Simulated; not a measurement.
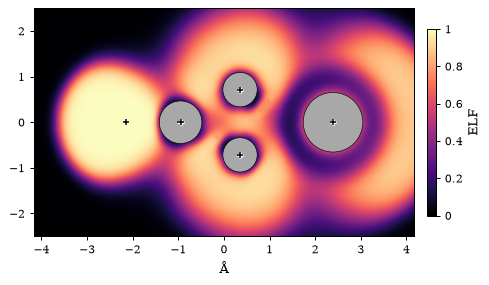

The electron localisation function on a plane through atoms (crosses mark nuclei in the plane; grey discs cover the cores).

Method: isolated molecule in a Gaussian basis; Kohn-Sham density functional theory, functional PBE0.

Candidates:
A. CHCuO
B. CH5NaSi
C. C2HBSn

Which system is this?

Answer. Candidate C: C2HBSn on the molecular plane, which holds C, B, Sn and H. C–C (1.43 Å): the ELF peaks at about 0.85 between the atoms: a covalent bond. C–B (1.49 Å): the ELF peaks at about 0.90 between the atoms, as expected for a covalent bond.

Timing: 3 timed runs behind this (inputs of 4 to 8 atoms) took 6.9 to 8.4 s of wall time each, on one thread of Arm Neoverse N1 or Arm Neoverse V2. The hosts were shared, and the program was a development build.
